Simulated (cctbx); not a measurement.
# Structure factors of MnO₂: free atoms against the crystal

MnO₂ in the tetragonal space group P4₂/mnm; a = 4.469 Å and c = 2.896 Å. Static structure factors of the conventional cell, from a PBE density from GPAW (a 550 eV cutoff and 4 × 4 × 7 k-points), are set against those of free spherical atoms at the same places. The geometry is the one relaxed with PBE. The run is spin-polarised and started ferromagnetic. The right panel gives the relative changes of the structure factors for X-rays and for electrons, without the weakest reflections.

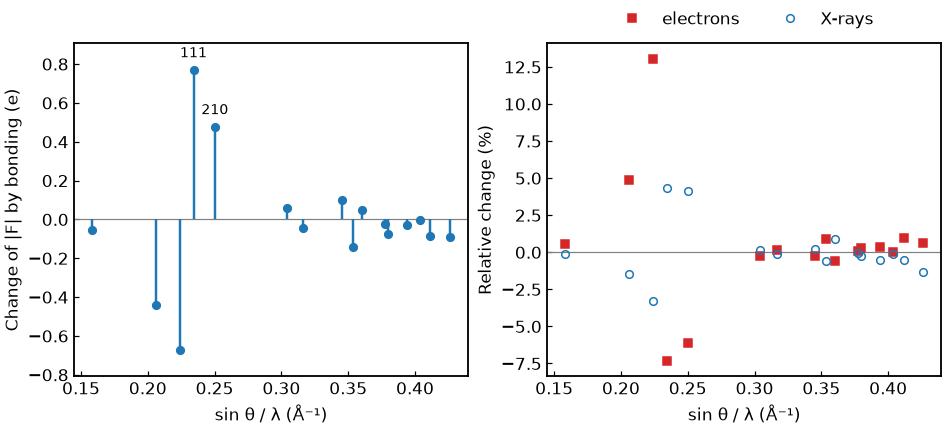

Among the reflections shown the largest change is on 111: |F| goes from 17.76 to 18.53 e, a change of +4.3 %. Past 0.30 Å⁻¹ no reflection shown changes by more than 0.15 e. Bonding rearranges the outer electrons, which are spread out and therefore scatter to small angles alone. Electrons feel the nuclei and the electrons together, and at low angles the two nearly cancel, so the same change of density weighs more: for electrons the structure factor of 200 changes by 13.1 %, for X-rays by −3.3 %.

Values given without a source come from calculations.

Wall times in the study that this comes from, which may hold more runs than are used here (MnO2), on shared hosts:

| program | run | level | atoms | k-mesh | cutoff | hardware | wall time |
| --- | --- | --- | --- | --- | --- | --- | --- |
| GPAW | SCF and density | PBE, spin-polarised | 6 | 7×4×4 | 550 eV | 4 MPI ranks of Arm Neoverse V1 | 30 s |
| cctbx | structure factors | – | – | – | – | 1 thread of Arm Neoverse V1 | 0.31 s |

Each time is that of one step. Some steps read the files of earlier runs, which need not all be listed here.
